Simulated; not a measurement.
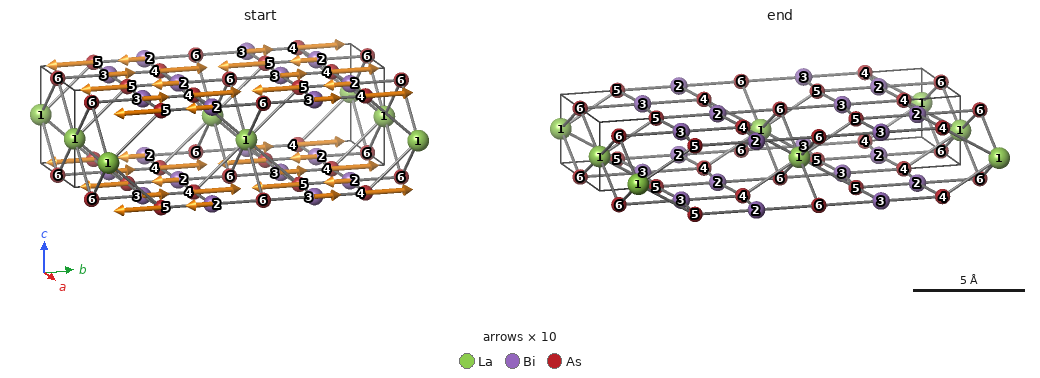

The structure of a crystal of LaBi2As3 (built on the SrCu2O3-65 type type) before (left) and after (right) a relaxation, at one scale. The orange arrows give the displacements (the part carried along by the change of the cell is left out), 10 times their true length.

The picture is a ball-and-stick view of the conventional cell (2 times the calculation's cell), repeated 2 × 1 × 1 with one cell outlined, seen slightly off an axis. Lengths and directions refer to the drawn axes.

Method: DFT, PBEsol, plane waves, PAW.

Input
```yaml
crystal:
  lattice:
    - [2.52238249, -7.34929974, 0.0]
    - [2.52238249, 7.34929974, 0.0]
    - [0.0, 0.0, 4.49961144]
  atoms:
    - { symbol: La, position: [0.0, 0.0, 0.5] }
    - { symbol: Bi, position: [0.66521986, 0.33478014, 0.0] }
    - { symbol: Bi, position: [0.33478014, 0.66521986, 0.0] }
    - { symbol: As, position: [0.17026452, 0.82973548, 0.0] }
    - { symbol: As, position: [0.82973548, 0.17026452, 0.0] }
    - { symbol: As, position: [0.5, 0.5, 0.0] }
kpoints:
  mp_grid: { grid: [4, 4, 6] }
hamiltonian:
  xc: pbesol
scf:
  occupations: { method: fermi_dirac, width: 0.03 }
relax:
  f_tol: 0.01
  cell: {}
  max_steps: 120
```

Launched with:
```bash
dft run input.yaml --threads 2 --pin off --max-ram 2211MiB --backend cpu --events-out ev --progress --plain --runs-dir out
```

> Describe what moved and what it gained.

The largest moves relative to the cell, 0.23 Å, are those of As4 and As5. As5 goes along −b. Largest moves by element: As 0.23 Å, Bi 0.13 Å. La stays in place. The volume changes by −5.5 %, with a 5.045 → 5.781 Å (+14.6 %), b 14.699 → 17.123 Å (+16.5 %), c 4.500 → 3.186 Å (−29.2 %). Near-neighbour distances that change, for instance: As4–As4 4.500 → 3.186 Å, La1–La1 4.500 → 3.186 Å, Bi2–As6 2.429 → 2.958 Å, Bi2–As5 2.418 → 2.916 Å. Among the angles between lasting bonds that change: La1–As6–La1 83.5° → 57.7°, La1–As6–La1 96.5° → 122.3°, La1–As4–La1 83.9° → 61.3°. The space group stays Cmmm (No. 65). Over 14 accepted moves (16 points after the start) the energy falls by 5.276 eV per cell of the calculation. The largest force component goes from 4.6 to 0.00097 eV/Å. Pressure: 18.21 GPa at the start and 0.00 GPa at the end. At 2 points the geometry stayed and the basis and grid were re-selected for the new cell (energy shift of 35.4 meV per cell of the calculation at most each time).

Cost: the PBEsol relaxation behind this (6 atoms in its input) needed 4.1 min of wall time on 2 threads of Intel Xeon at 2.5 GHz (Skylake/Cascade Lake), with a peak memory of 0.65 GiB. The host was shared, and the program was a development build.
